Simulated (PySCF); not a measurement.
**Geometry relaxation, with input and output: CuCl (charge +1)**

- system: CuCl, charge +1, multiplicity 2
- method: HF/3-21G, UHF (PySCF 2.14.0)

The atoms were displaced at random from an optimised geometry. The geometry is that of the parent species in another charge or spin state. Figures and captions count atoms from 1; the log counts them from 0 in places.

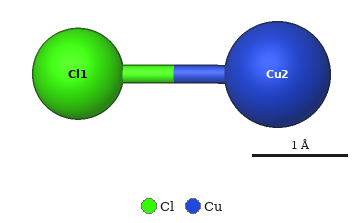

Figure 1. The input geometry (ball-and-stick view, seen at a tilt; atoms are numbered from 1 in the order of the input). Sticks mark near contacts.

Input (job.py):
```python
from pyscf import gto, scf, symm
from pyscf.hessian import thermo
from pyscf.geomopt.geometric_solver import kernel as optimise

mol = gto.Mole()
mol.atom = '''
Cl       0.901473      -0.377652       0.437626
Cu      -0.897826       0.246542      -0.450899
'''
mol.basis = '3-21g'
mol.charge = 1
mol.verbose = 3
mol.max_memory = 1860
mol.spin = 1
mol.build()

mf = scf.UHF(mol)
mf.conv_tol = 1e-10
mf = mf.newton()
converged, mol_eq = optimise(mf, maxsteps=80)
print('converged:', converged)
print(mol_eq.tostring())

mf.reset(mol_eq)
mol = mol_eq
mf.kernel()
energy = mf.e_tot
print('Final energy', energy)
hess = mf.Hessian().kernel()
modes = thermo.harmonic_analysis(mol, hess)
thermo.dump_normal_mode(mol, modes)
symm.geom.TOLERANCE = 1e-3  # for the symmetry number
th = thermo.thermo(mf, modes['freq_au'], 298.15, 101325)
thermo.dump_thermo(mol, th)
```

Machine: 1 thread of Arm Neoverse V1, 24 GiB of memory available, shared host.

Launch command:
```bash
OMP_NUM_THREADS=1 python job.py
```

Output:
```
#|     Arguments passed to driver run_optimizer():      |#
customengine              <pyscf.geomopt.geometric_solver.PySCFEngine object>
maxiter                   80
----------------------------------------------------------
Custom engine selected.
Bonds will be generated from interatomic distances less than 1.20 times sum of covalent radii
6 internal coordinates being used (instead of 6 Cartesians)
Internal coordinate system (atoms numbered from 1):
Distance 1-2
Translation-X 1-2
Translation-Y 1-2
Translation-Z 1-2
Rotation-A 1-2
Rotation-B 1-2
Rotation-C 1-2
<class 'geometric.internal.Distance'> : 1
<class 'geometric.internal.TranslationX'> : 1
<class 'geometric.internal.TranslationY'> : 1
<class 'geometric.internal.TranslationZ'> : 1
<class 'geometric.internal.RotationA'> : 1
<class 'geometric.internal.RotationB'> : 1
<class 'geometric.internal.RotationC'> : 1
> ===== Optimization Info: ====
> Job type: Energy minimization
> Maximum number of optimization cycles: 80
> Initial / maximum trust radius (Angstrom): 0.100 / 0.300
> Convergence Criteria:
> Will converge when all 5 criteria are reached:
>  |Delta-E| < 1.00e-06
>  RMS-Grad  < 3.00e-04
>  Max-Grad  < 4.50e-04
>  RMS-Disp  < 1.20e-03
>  Max-Disp  < 1.80e-03
> === End Optimization Info ===

Geometry optimization cycle 1
Cartesian coordinates (Angstrom)
 Atom        New coordinates             dX        dY        dZ
  Cl   0.901473  -0.377652   0.437626    0.000000  0.000000  0.000000
  Cu  -0.897826   0.246542  -0.450899    0.000000  0.000000  0.000000

WARN: Mole.unit (angstrom) is changed to Bohr

WARN: HOMO -0.359790377741575 >= LUMO -0.359790377741575

converged SCF energy = -2087.83885997154  <S^2> = 0.75608253  2S+1 = 2.0060733
--------------- SecondOrderUHF_Scanner gradients ---------------
         x                y                z
0 Cl    -0.0245888226     0.0085300973    -0.0121423864
1 Cu     0.0245888226    -0.0085300973     0.0121423864
----------------------------------------------
cycle 1: E = -2087.83885997  dE = -2087.84  norm(grad) = 0.0406155
Step    0 : Gradient = 2.872e-02/2.872e-02 (rms/max) Energy = -2087.8388599715
Hessian Eigenvalues: 5.00000e-02 5.00000e-02 5.00000e-02 ... 5.00000e-02 5.00000e-02 2.51462e-01

Geometry optimization cycle 2
Cartesian coordinates (Angstrom)
 Atom        New coordinates             dX        dY        dZ
  Cl   0.927345  -0.386627   0.450402    0.025872 -0.008975  0.012776
  Cu  -0.923698   0.255517  -0.463675   -0.025872  0.008975 -0.012776
converged SCF energy = -2087.8409193754  <S^2> = 0.75648049  2S+1 = 2.00647
--------------- SecondOrderUHF_Scanner gradients ---------------
         x                y                z
0 Cl    -0.0068943247     0.0023917070    -0.0034045369
1 Cu     0.0068943247    -0.0023917070     0.0034045369
----------------------------------------------
cycle 2: E = -2087.84091938  dE = -0.0020594  norm(grad) = 0.011388
Step    1 : Displace = 3.022e-02/3.022e-02 (rms/max) Trust = 1.000e-01 (=) Grad = 8.053e-03/8.053e-03 (rms/max) E (change) = -2087.8409193754 (-2.059e-03) Quality = 1.256
Hessian Eigenvalues: 5.00000e-02 5.00000e-02 5.00000e-02 ... 5.00000e-02 5.00000e-02 1.80956e-01

Geometry optimization cycle 3
Cartesian coordinates (Angstrom)
 Atom        New coordinates             dX        dY        dZ
  Cl   0.937426  -0.390124   0.455380    0.010081 -0.003497  0.004978
  Cu  -0.933779   0.259014  -0.468653   -0.010081  0.003497 -0.004978
converged SCF energy = -2087.84112067805  <S^2> = 0.75678242  2S+1 = 2.006771
--------------- SecondOrderUHF_Scanner gradients ---------------
         x                y                z
0 Cl    -0.0009326233     0.0003235359    -0.0004605455
1 Cu     0.0009326233    -0.0003235359     0.0004605455
----------------------------------------------
cycle 3: E = -2087.84112068  dE = -0.000201303  norm(grad) = 0.0015405
Step    2 : Displace = 1.177e-02/1.177e-02 (rms/max) Trust = 1.414e-01 (+) Grad = 1.089e-03/1.089e-03 (rms/max) E (change) = -2087.8411206781 (-2.013e-04) Quality = 1.124
Hessian Eigenvalues: 5.00000e-02 5.00000e-02 5.00000e-02 ... 5.00000e-02 5.00000e-02 1.56477e-01

Geometry optimization cycle 4
Cartesian coordinates (Angstrom)
 Atom        New coordinates             dX        dY        dZ
  Cl   0.939003  -0.390672   0.456159    0.001577 -0.000547  0.000779
  Cu  -0.935356   0.259562  -0.469432   -0.001577  0.000547 -0.000779
converged SCF energy = -2087.84112463757  <S^2> = 0.75683902  2S+1 = 2.0068274
--------------- SecondOrderUHF_Scanner gradients ---------------
         x                y                z
0 Cl    -0.0000432354     0.0000149988    -0.0000213504
1 Cu     0.0000432354    -0.0000149988     0.0000213504
----------------------------------------------
cycle 4: E = -2087.84112464  dE = -3.95952e-06  norm(grad) = 7.14157e-05
Step    3 : Displace = 1.842e-03/1.842e-03 (rms/max) Trust = 2.000e-01 (+) Grad = 5.050e-05/5.050e-05 (rms/max) E (change) = -2087.8411246376 (-3.960e-06) Quality = 1.044
Hessian Eigenvalues: 5.00000e-02 5.00000e-02 5.00000e-02 ... 5.00000e-02 5.00000e-02 1.49223e-01

Geometry optimization cycle 5
Cartesian coordinates (Angstrom)
 Atom        New coordinates             dX        dY        dZ
  Cl   0.939080  -0.390698   0.456197    0.000077 -0.000027  0.000038
  Cu  -0.935433   0.259588  -0.469470   -0.000077  0.000027 -0.000038
converged SCF energy = -2087.84112464617  <S^2> = 0.75684117  2S+1 = 2.0068295
--------------- SecondOrderUHF_Scanner gradients ---------------
         x                y                z
0 Cl    -0.0000002867     0.0000000995    -0.0000001416
1 Cu     0.0000002867    -0.0000000995     0.0000001416
----------------------------------------------
cycle 5: E = -2087.84112465  dE = -8.60291e-09  norm(grad) = 4.7357e-07
```

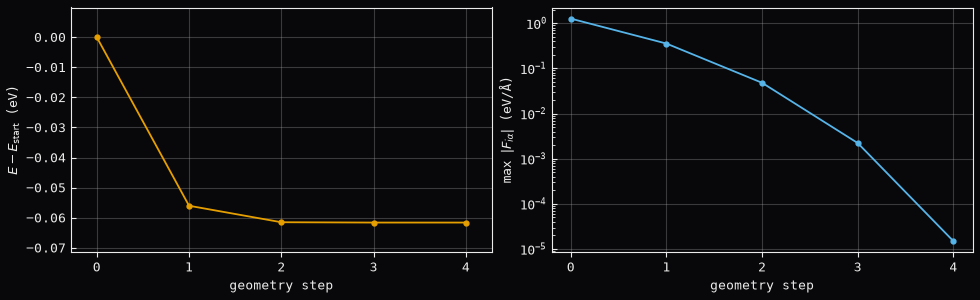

Figure 2. Progress of the relaxation, step by step (steps are counted from 0).

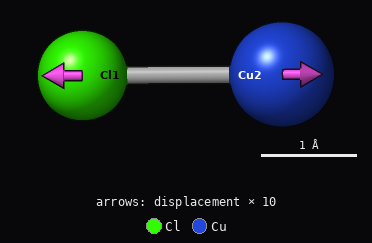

Figure 3. The starting structure with the displacements as pink arrows, magnified 10 times (ball-and-stick view, seen on its broad side). The two geometries are laid on each other by the best rigid fit. The largest moves after the best rigid fit, 0.044 Å, are those of Cl1 and Cu2. By element the largest moves are Cu 0.044 Å, Cl 0.044 Å. Among the contacts that change: Cl1–Cu2 2.102 → 2.189 Å. Over 4 geometry steps the energy falls by 0.062 eV. The largest force component goes from 1.3 to under 0.0001 eV/Å. (Atoms are counted from 1 in the order of the input.)

```
Step    4 : Displace = 8.954e-05/8.954e-05 (rms/max) Trust = 2.828e-01 (+) Grad = 3.349e-07/3.349e-07 (rms/max) E (change) = -2087.8411246462 (-8.603e-09) Quality = 1.007
Hessian Eigenvalues: 5.00000e-02 5.00000e-02 5.00000e-02 ... 5.00000e-02 5.00000e-02 1.49223e-01
Converged! =D

converged: True
Cl          0.93907973       -0.39069813        0.45619685
Cu         -0.93543273        0.25958813       -0.46946985

WARN: HOMO -0.362200577784064 >= LUMO -0.362200577784064

converged SCF energy = -2087.84112464617  <S^2> = 0.75684186  2S+1 = 2.0068302
Final energy -2087.841124646171
Mode                                 0
Irrep
Freq [cm^-1]                      414.8116
Reduced mass [au]                  42.1185
Force const [Dyne/A]                4.2700
Char temp [K]                     596.8215
Normal mode                   x     y     z
       0  Cl                 0.12 -0.04  0.06
       1  Cu                -0.06  0.02 -0.03
temperature 298.1500 [K]
pressure 101325.00 [Pa]
Rotational constants [GHz] inf 4.63314 4.63314
Symmetry number 1
Zero-point energy (ZPE) 0.00095 [Eh]   2481.124 [J/mol]
                           tot       elec      trans        rot        vib
Entropy [J/mol/K]       243.811      5.763    166.054     68.188      3.806
Cv [J/mol/K]             26.803      0.000     12.472      8.314      6.017
Cp [J/mol/K]             35.117      0.000     20.786      8.314      6.017
Internal energy [J/mol]                      3718.434   2478.956   3256.234
Internal energy [Eh]   -2087.83752  -2087.84112
Enthalpy [J/mol]                             6197.391   2478.956   3256.234
Enthalpy [Eh]          -2087.83658
Gibbs free energy [J/mol]                  -43311.677 -17851.148   2121.329
Gibbs free energy [Eh] -2087.86427
```

Trajectory as extended XYZ (Å, eV, eV/Å), 5 frames, from step=0 to step=4:
```
2
Properties=species:S:1:pos:R:3:forces:R:3 step=0 energy=-56812.98964
Cl    0.9015   -0.3777    0.4376    1.2644  -0.4386   0.6244
Cu   -0.8978    0.2465   -0.4509   -1.2644   0.4386  -0.6244
2
Properties=species:S:1:pos:R:3:forces:R:3 step=1 energy=-56813.04568
Cl    0.9273   -0.3866    0.4504    0.3545  -0.1230   0.1751
Cu   -0.9237    0.2555   -0.4637   -0.3545   0.1230  -0.1751
2
Properties=species:S:1:pos:R:3:forces:R:3 step=2 energy=-56813.05116
Cl    0.9374   -0.3901    0.4554    0.0480  -0.0166   0.0237
Cu   -0.9338    0.2590   -0.4687   -0.0480   0.0166  -0.0237
2
Properties=species:S:1:pos:R:3:forces:R:3 step=3 energy=-56813.05126
Cl    0.9390   -0.3907    0.4562    0.0022  -0.0008   0.0011
Cu   -0.9354    0.2596   -0.4694   -0.0022   0.0008  -0.0011
2
Properties=species:S:1:pos:R:3:forces:R:3 step=4 energy=-56813.05126
Cl    0.9391   -0.3907    0.4562    0.0000   0.0000   0.0000
Cu   -0.9354    0.2596   -0.4695    0.0000   0.0000   0.0000
```

Results in brief:

- outcome: converged
- total energy: −2087.841125 hartree
- basis functions: 40
- ⟨S²⟩: 0.757
- zero-point energy: 0.000945 hartree
- wavenumbers, lowest and highest: 415 cm⁻¹
- wall time: 6 s
- peak memory: 0.14 GiB

Remarks:

The record of the run, not the program, notes: dipole of an ion depends on the origin.
